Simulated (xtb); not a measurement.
## C₂H₉NSSi: energy and gradient calculation

C₂H₉NSSi, multiplicity 3, computed with GFN1-xTB (xtb 6.7.1).

The geometry is that of the parent species in another charge or spin state. The geometry comes from this level: GFN2-xTB.

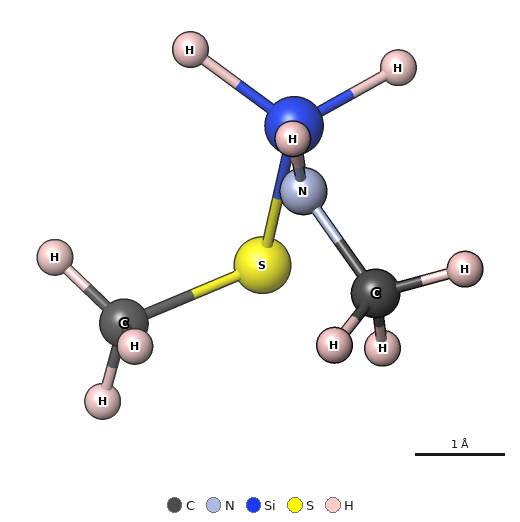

Figure 1. The structure (ball-and-stick view, seen at a tilt). Bond lengths as drawn: C–H 1.08 to 1.09 Å, C–N 1.45 Å, C–S 1.82 Å, H–N 1.01 Å, H–Si 1.46 Å, N–Si 1.72 Å and S–Si 2.15 Å.

**Input file (in.coord)**
```
$coord angs
    -1.2973300    -1.0478100     0.9544300  C
     0.1343200    -1.0437000     0.7372500  N
     0.8857700    -0.8569100    -0.7957400  Si
    -0.0296900     0.8461700    -1.7294600  S
     0.3764000     2.1301700    -0.5038800  C
    -1.7286200    -2.0512000     0.8773000  H
    -1.7689000    -0.4155700     0.2050500  H
    -1.5247100    -0.6483600     1.9451700  H
     0.6160700    -1.5999800     1.4274300  H
     2.2787500    -0.5621200    -0.4843000  H
     0.7109300    -1.8984000    -1.8021100  H
    -0.1265900     3.0383200    -0.8176000  H
     0.0231400     1.8232000     0.4747700  H
     1.4504400     2.2861900    -0.4883000  H
$end
```

**File input.inp**
```
$chrg 0
$spin 2
$end
```

Launched with:
```bash
xtb in.coord --json --input input.inp --gfn1 --grad --parallel 1 | tee xtb.out
```

**Output**
```
* xtb version 6.7.1
   ID    Z sym.   atoms
    1    6 C      1, 5
    2    7 N      2
    3   14 Si     3
    4   16 S      4
    5    1 H      6-14

           -------------------------------------------------
          |                Calculation Setup                |
           -------------------------------------------------

          program call               : xtb in.coord --json --input input.inp --gfn1 --grad --parallel 1
          coordinate file            : in.coord
          omp threads                :                     1

########################################################################
[WARNING] Please study the warnings concerning your input carefully
-1- prog_main_parseArguments: The use of '--gfn1' is discouraged, please use '--gfn 1' next time
########################################################################

           -------------------------------------------------
          |                 G F N 1 - x T B                 |
           -------------------------------------------------

      * Hamiltonian:
        H0-scaling (s, p, d)           1.850000    2.250000    2.000000
        zeta-weighting                 0.000000
      * Dispersion:
        s8                             2.400000
        a1                             0.630000
        a2                             5.000000
        s9                             0.000000
      * Repulsion:
        kExp                           1.500000
        rExp                           1.000000
      * Coulomb:
        alpha                          2.000000
        third order                    atomic
        anisotropic                    false
      * Halogen bond correction:
        rad-scale                      1.300000
        damping                        0.440000

          ...................................................
          :                      SETUP                      :
          :.................................................:
          :  # basis functions                  50          :
          :  # atomic orbitals                  48          :
          :  # shells                           30          :
          :  # electrons                        32          :
          :  # halogen bonds                     0          :
          :  max. iterations                   250          :
          :  Hamiltonian                  GFN1-xTB          :
          :  restarted?                      false          :
          :  GBSA solvation                  false          :
          :  PC potential                    false          :
          :  electronic temp.          300.0000000     K    :
          :  accuracy                    1.0000000          :
          :  -> integral cutoff          0.2500000E+02      :
          :  -> integral neglect         0.1000000E-07      :
          :  -> SCF convergence          0.1000000E-05 Eh   :
          :  -> wf. convergence          0.2000000E-04 e    :
          :  Broyden damping             0.4000000          :
          :  net charge                          0          :
          :  unpaired electrons                  2          :
          ...................................................

 iter      E             dE          RMSdq      gap      omega  full diag
   1    -17.7451136 -0.177451E+02  0.667E+00    0.15       0.0  T
   2    -17.6019990  0.143115E+00  0.498E+00    0.17       1.0  T
   3    -17.4759035  0.126095E+00  0.426E+00    1.97       1.0  T
   4    -17.8091785 -0.333275E+00  0.132E+00    0.69       1.0  T
   5    -17.8431311 -0.339526E-01  0.136E+00    0.23       1.0  T
   6    -17.8463804 -0.324929E-02  0.106E+00    0.19       1.0  T
   7    -17.8484782 -0.209779E-02  0.616E-01    0.50       1.0  T
   8    -17.8590201 -0.105419E-01  0.611E-01    0.27       1.0  T
   9    -17.8641628 -0.514274E-02  0.253E-01    0.33       1.0  T
  10    -17.8462738  0.178890E-01  0.851E-01    0.35       1.0  T
  11    -17.8622291 -0.159553E-01  0.337E-01    0.29       1.0  T
  12    -17.8642566 -0.202750E-02  0.154E-01    0.30       1.0  T
  13    -17.8646839 -0.427207E-03  0.894E-02    0.31       1.0  T
  14    -17.8648472 -0.163367E-03  0.363E-02    0.32       1.0  T
  15    -17.8648769 -0.296349E-04  0.328E-03    0.32       8.1  T
  16    -17.8648770 -0.175733E-06  0.362E-04    0.32      73.9  T
  17    -17.8648770 -0.461381E-08  0.104E-04    0.32     257.3  T
  18    -17.8648770  0.388638E-09  0.168E-04    0.32     159.0  T

   *** convergence criteria satisfied after 18 iterations ***

         #    Occupation            Energy/Eh            Energy/eV
      -------------------------------------------------------------
         1        2.0000           -0.8501939             -23.1350
       ...           ...                  ...                  ...
        11        2.0000           -0.4829218             -13.1410
        12        2.0000           -0.4694793             -12.7752
        13        2.0000           -0.4529519             -12.3254
        14        2.0000           -0.4255764             -11.5805
        15        1.9064           -0.4079760             -11.1016
        16        1.0936           -0.4036612             -10.9842
        17        0.9978           -0.1837684              -5.0006 (HOMO)
        18        0.0022           -0.1721360              -4.6841 (LUMO)
        19                         -0.1567695              -4.2659
        20                         -0.1328992              -3.6164
        21                         -0.0946647              -2.5760
        22                         -0.0840615              -2.2874
       ...                                ...                  ...
        48                          1.4626457              39.8006
      -------------------------------------------------------------
                  HL-Gap            0.0116324 Eh            0.3165 eV
             Fermi-level           -0.2918854 Eh           -7.9426 eV

 transition dipole moment (au) for excitation:          16          17
     X       Y       Z
   0.2041   0.0324  -0.0912  total (au/Debye):    0.226   0.574
 dE (eV)             :    5.984
 oscillator strength :  0.10576E-01

 SCC (total)                   0 d,  0 h,  0 min,  0.015 sec
 SCC setup                      ...        0 min,  0.000 sec (  0.447%)
 Dispersion                     ...        0 min,  0.000 sec (  0.198%)
 classical contributions        ...        0 min,  0.000 sec (  0.088%)
 integral evaluation            ...        0 min,  0.003 sec ( 17.346%)
 iterations                     ...        0 min,  0.004 sec ( 27.854%)
 molecular gradient             ...        0 min,  0.005 sec ( 33.930%)
 printout                       ...        0 min,  0.003 sec ( 20.102%)

         :::::::::::::::::::::::::::::::::::::::::::::::::::::
         ::                     SUMMARY                     ::
         :::::::::::::::::::::::::::::::::::::::::::::::::::::
         :: total energy             -17.688733158900 Eh    ::
         :: gradient norm              0.118057543839 Eh/a0 ::
         :: HOMO-LUMO gap              0.316533155736 eV    ::
         ::.................................................::
         :: SCC energy               -17.864877036053 Eh    ::
         :: -> electrostatic           0.016981040970 Eh    ::
         :: repulsion energy           0.181852280943 Eh    ::
         :: dispersion energy         -0.005708403789 Eh    ::
         :: halogen bond corr.         0.000000000000 Eh    ::
         :: add. restraining           0.000000000000 Eh    ::
         :: total charge               0.000000000722 e     ::
         :::::::::::::::::::::::::::::::::::::::::::::::::::::

           -------------------------------------------------
          |                Property Printout                |
           -------------------------------------------------

    * Orbital Energies and Occupations

         #    Occupation            Energy/Eh            Energy/eV
      -------------------------------------------------------------
         1        2.0000           -0.8501939             -23.1350
       ...           ...                  ...                  ...
         5        2.0000           -0.5927973             -16.1308
         6        2.0000           -0.5545110             -15.0890
         7        2.0000           -0.5391680             -14.6715
         8        2.0000           -0.5172477             -14.0750
         9        2.0000           -0.5006384             -13.6231
        10        2.0000           -0.4984332             -13.5631
        11        2.0000           -0.4829218             -13.1410
        12        2.0000           -0.4694793             -12.7752
        13        2.0000           -0.4529519             -12.3254
        14        2.0000           -0.4255764             -11.5805
        15        1.9064           -0.4079760             -11.1016
        16        1.0936           -0.4036612             -10.9842
        17        0.9978           -0.1837684              -5.0006 (HOMO)
        18        0.0022           -0.1721360              -4.6841 (LUMO)
        19                         -0.1567695              -4.2659
        20                         -0.1328992              -3.6164
        21                         -0.0946647              -2.5760
        22                         -0.0840615              -2.2874
        23                         -0.0796883              -2.1684
        24                         -0.0708551              -1.9281
        25                         -0.0524089              -1.4261
        26                         -0.0502451              -1.3672
        27                         -0.0462840              -1.2595
        28                         -0.0361370              -0.9833
       ...                                ...                  ...
        48                          1.4626457              39.8006
      -------------------------------------------------------------
                  HL-Gap            0.0116324 Eh            0.3165 eV
             Fermi-level           -0.2918854 Eh           -7.9426 eV

  Mulliken/CM5 charges         n(s)   n(p)   n(d)
     1C     0.06917 -0.01748   0.976  2.955  0.000
     2N    -0.38110 -0.71037   1.450  3.931  0.000
     3Si    0.28056  0.10407   1.154  1.723  0.843
     4S    -0.04955 -0.05315   1.911  3.877  0.262
     5C    -0.11404 -0.24617   1.079  3.035  0.000
     6H     0.02110  0.08090   0.979  0.000  0.000
     7H     0.03407  0.09944   0.966  0.000  0.000
     8H     0.02198  0.08263   0.978  0.000  0.000
     9H     0.20885  0.40663   0.791  0.000  0.000
    10H    -0.06811  0.02284   1.068  0.000  0.000
    11H    -0.07017  0.01894   1.070  0.000  0.000
    12H     0.00289  0.05655   0.997  0.000  0.000
    13H     0.02000  0.07656   0.980  0.000  0.000
    14H     0.02434  0.07861   0.976  0.000  0.000

Wiberg/Mayer (AO) data.
largest (>0.10) Wiberg bond orders for each atom

 ---------------------------------------------------------------------------
     #   Z sym  total        # sym  WBO       # sym  WBO       # sym  WBO
 ---------------------------------------------------------------------------
     1   6 C    3.965 --     8 H    0.983     7 H    0.982     6 H    0.981
                             2 N    0.963
     2   7 N    3.196 --     3 Si   1.227     1 C    0.963     9 H    0.917
     3  14 Si   4.626 --     4 S    1.331     2 N    1.227    10 H    0.924
                            11 H    0.923
     4  16 S    2.467 --     3 Si   1.331     5 C    0.879
     5   6 C    3.866 --    12 H    0.990    13 H    0.954    14 H    0.944
                             4 S    0.879
     6   1 H    0.999 --     1 C    0.981
     7   1 H    1.013 --     1 C    0.982
     8   1 H    1.007 --     1 C    0.983
     9   1 H    0.962 --     2 N    0.917
    10   1 H    0.989 --     3 Si   0.924
    11   1 H    0.987 --     3 Si   0.923
    12   1 H    1.042 --     5 C    0.990
    13   1 H    1.046 --     5 C    0.954
    14   1 H    1.039 --     5 C    0.944
 ---------------------------------------------------------------------------

Topologies differ in total number of bonds
Writing topology from bond orders to xtbtopo.mol

 dipole moment from electron density (au)
     X       Y       Z
  -0.1081  -0.6535   1.1303  total (Debye):    3.330

           -------------------------------------------------
          | TOTAL ENERGY              -17.688733158900 Eh   |
          | GRADIENT NORM               0.118057543839 Eh/α |
          | HOMO-LUMO GAP               0.316533155736 eV   |
           -------------------------------------------------

------------------------------------------------------------------------
------------------------------------------------------------------------
 total:
 *  cpu-time:     0 d,  0 h,  0 min,  0.020 sec
 * ratio c/w:     1.000 speedup
 SCF:
 *  cpu-time:     0 d,  0 h,  0 min,  0.015 sec
 * ratio c/w:     1.000 speedup
```

**Standard error**
```
normal termination of xtb
```

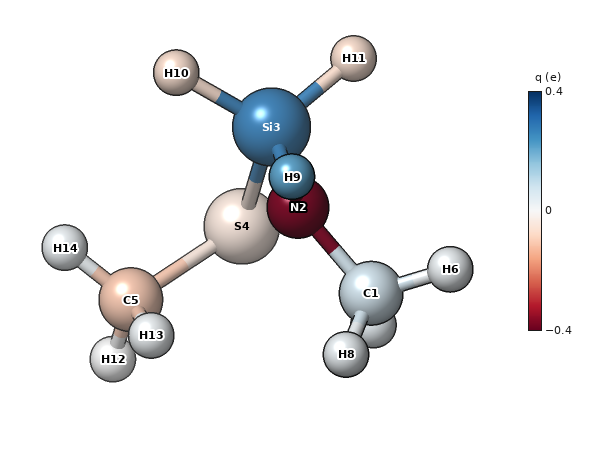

Figure 2. Mulliken charges, as the colour of each atom (ball-and-stick view, seen at a tilt; atoms are numbered from 1 in the order of the input). By element: C −0.11 to +0.07, N −0.38, Si +0.28, S −0.05 and H −0.07 to +0.21 e.

**Summary**

- outcome: converged
- electrons treated: 32
- total energy: −17.688733 hartree
- dispersion energy: −0.005708 hartree
- basis functions: 50
- largest force: 3.970 eV/Å
- dipole moment: 3.33 D
- hardware: 1 thread of Intel Xeon (Granite Rapids), 16 GiB of memory available, shared host
- peak memory: 0.07 GiB
